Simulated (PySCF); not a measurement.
```xyz
15
charge 0, multiplicity 1
C     2.4723   -0.4590   -0.6680
C     1.4605   -0.6055    0.1952
Si    0.0057    0.5602    0.3097
As    0.4386    2.4992   -0.9727
O    -1.3581   -0.1314   -0.3358
Si   -2.4062   -1.3943   -0.5283
H     2.5106    0.3747   -1.3800
H     3.3110   -1.1630   -0.7114
H     1.4868   -1.4679    0.8762
H    -0.2692    0.8655    1.7474
H    -0.7997    3.1841   -0.4072
H     1.3360    3.0753    0.1190
H    -3.1807   -1.6194    0.7298
H    -3.3498   -1.0658   -1.6343
H    -1.6615   -2.6453   -0.8663
```

What structure does this define?

The molecule is C₂H₉AsOSi₂. Its SMILES string is `C=C[Si@@H]([AsH2])O[SiH3]`. It has no ring. Among its groups: alkene, Si–H bond, Si–O bond. The point group is C1. Coordination: 2 C trigonal planar; 2 Si tetrahedral; 1 As trigonal pyramidal; 1 O bent.

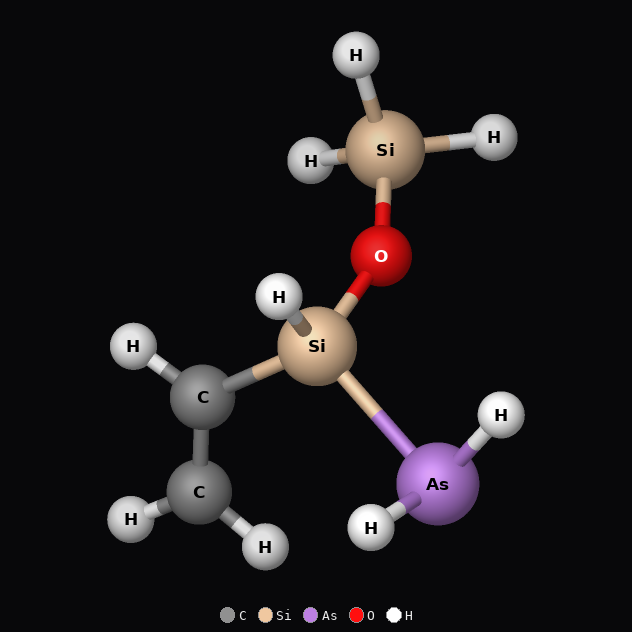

Simulated data, not a measurement (program: PySCF).

The TDDFT wB97X-D/def2-SVPD run behind this (15 atoms in its input) took 54 s of wall time on one thread (processor not recorded).
